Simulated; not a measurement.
## Electronic structure of C2H5Al (SMILES C=[CH][AlH2]) in real space

Input

```
crystal:
  periodic: [false, false, false]
  atoms:
    - symbol: C
      position_ang: [0.744438, 0.360074, -1.472030]
    - symbol: C
      position_ang: [0.179776, -0.829671, -1.221716]
    - symbol: Al
      position_ang: [-0.376886, -1.272023, 0.581274]
    - symbol: H
      position_ang: [1.076892, 0.663731, -2.464203]
    - symbol: H
      position_ang: [0.902095, 1.095075, -0.684158]
    - symbol: H
      position_ang: [-0.127315, -0.170262, 1.696462]
    - symbol: H
      position_ang: [0.063377, -1.499833, -2.074797]
    - symbol: H
      position_ang: [-1.049947, -2.664330, 0.936008]
basis:
  gaussian:
    orbitals: def2-TZVPD
hamiltonian:
  xc: pbe0
output:
  forces: true
  orbitals: {seedname: orbitals}
```

Launched as:

```sh
dft run input.yaml --threads 2 --pin off --max-ram 4350MiB --events-out events.jsonl --progress --plain --runs-dir runs
```

Geometry: r2SCAN-D4/def2-TZVP.

These are results of isolated molecule in a Gaussian basis; Kohn-Sham density functional theory, functional PBE0, not measurements.

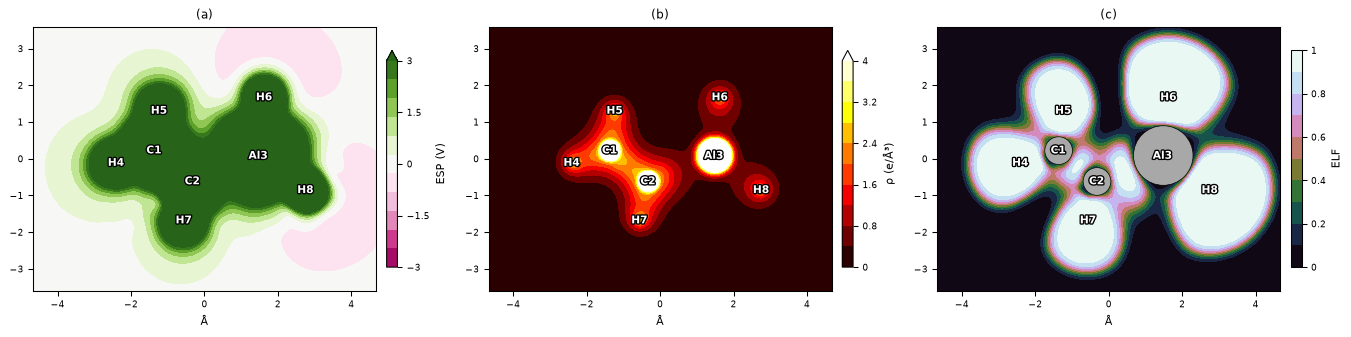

Figure 1. (a) molecular electrostatic potential; (b) electron density; (c) electron localisation function on the molecular plane. Grey discs cover the atomic cores in the ELF map.

> Describe what can be read from this map.

The plane passes through C, Al and H nuclei.
C–C (1.34 Å): ρ at the midpoint is about 2.3 e/Å³; the ELF peaks at about 0.90 between the atoms; a multiple bond.
C–Al (1.94 Å): ρ is about 0.74 e/Å³ halfway; the ELF peaks at about 0.95 between the atoms; a shared but strongly polarised pair.
C–H (1.09 Å): ρ is about 2 e/Å³ halfway; the ELF climbs to about 1 towards the hydrogen, as it does in any bond to H (a covalent bond by its length).
Al–H (1.59 Å): ρ at the midpoint is about 0.56 e/Å³; the ELF climbs to about 1 towards the hydrogen.
In this plane, outside the dense part of the molecule, the potential is most negative (−0.5 V) near H6.

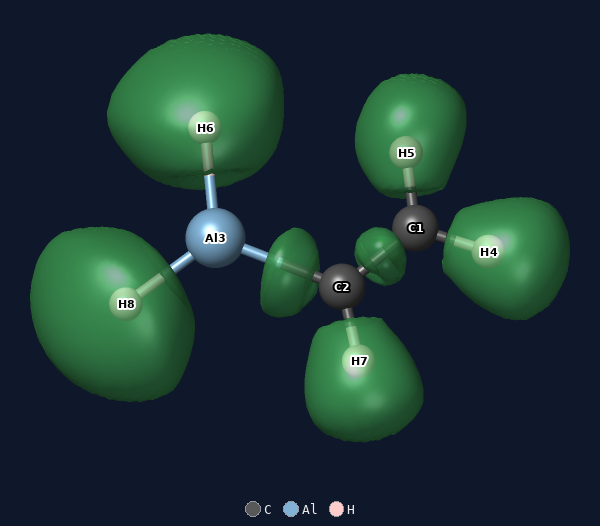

Figure 2. Isosurface of the ELF at 0.8 (green), seen across its widest extent. Only the valence region is drawn (cores and ρ < 0.01 e/Å³ removed).

> Describe the localisation domains.

The surface consists of one region between bonded Al–C atoms (shared pairs), one region between bonded C–C atoms (shared pairs) and five regions around hydrogen nuclei.

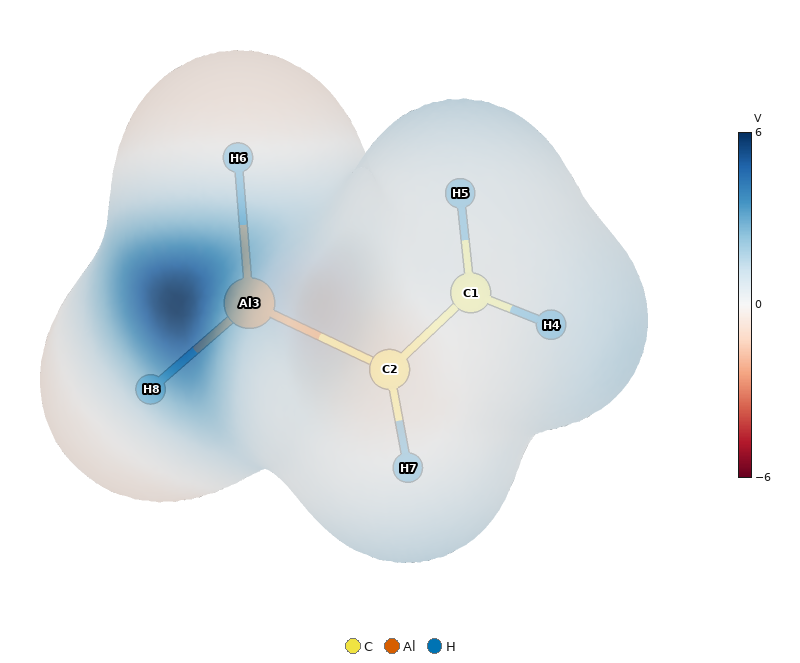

Figure 3. The molecular electrostatic potential painted on the density surface at 0.004 e/bohr³, seen at a tilt; red is negative and blue positive.

> Where is the surface potential most negative and most positive?

The most negative region (about −0.6 V, or −14 kcal/mol for a unit charge) lies over the π face of C1 and C2, the most positive (about +5.8 V, or +134 kcal/mol for a unit charge) over Al3.

Run time: the run behind this (8 atoms in its input) took 5.4 s on 2 threads of Intel Xeon at 2.5 GHz (Skylake/Cascade Lake). The host was shared, and the program was a development build.
